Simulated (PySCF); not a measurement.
Single-point calculation, with input and output: HfSF₂

The run: single-point calculation of HfSF₂, multiplicity 2. Method and program: RHF/crenbl, mp2 (PySCF 2.14.0).

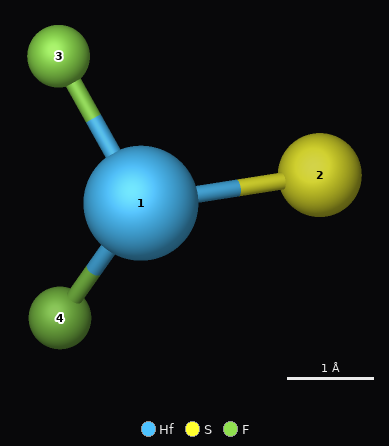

*The structure as given in the input (ball-and-stick view, seen at a tilt; atoms are numbered from 1 in the order of the input). Sticks mark near contacts.*

Bond lengths as drawn: F–Hf 1.98 Å and Hf–S 2.30 Å.

**Input file**
```python
from pyscf import gto, scf, mp

mol = gto.M(
    atom='Hf 0 0.1752 -0.1537; S 0 -0.3867 2.0811; F 1.6312 -0.5607 -0.994; F -1.6312 -0.5607 -0.994',
    basis='crenbl',
    ecp={'Hf': 'crenbl', 'S': 'crenbl', 'F': 'crenbl'},
    charge=0,
    spin=1,
    verbose=4,
)
mf = scf.RHF(mol)
mf.level_shift = 0.3
mf.kernel()
mp.MP2(mf).kernel()
mf.dip_moment()
print('orbital energies (hartree):', mf.mo_energy[..., max(0, mol.nelec[1]-3):mol.nelec[0]+3].round(4))
```

Run on 1 CPU thread, shared host.

Launch command:
```bash
OMP_NUM_THREADS=1 python input.py
```

**Log**
```
RuntimeError: Electron number 32 and spin 1 are not consistent
Note mol.spin = 2S = Nalpha - Nbeta, not 2S+1
```

**Outcome**

```json
{"quantity": "outcome", "value": "refused by the program"}
```

**What went wrong**

Some settings of this run were drawn to be unusual or wrong. The program refused the input: “Electron number 32 and spin 1 are not consistent”

Run time: the PySCF run behind this (4 atoms in its input) lasted 1 s of wall time on one thread of Arm Neoverse N1. The machine was shared with other jobs.
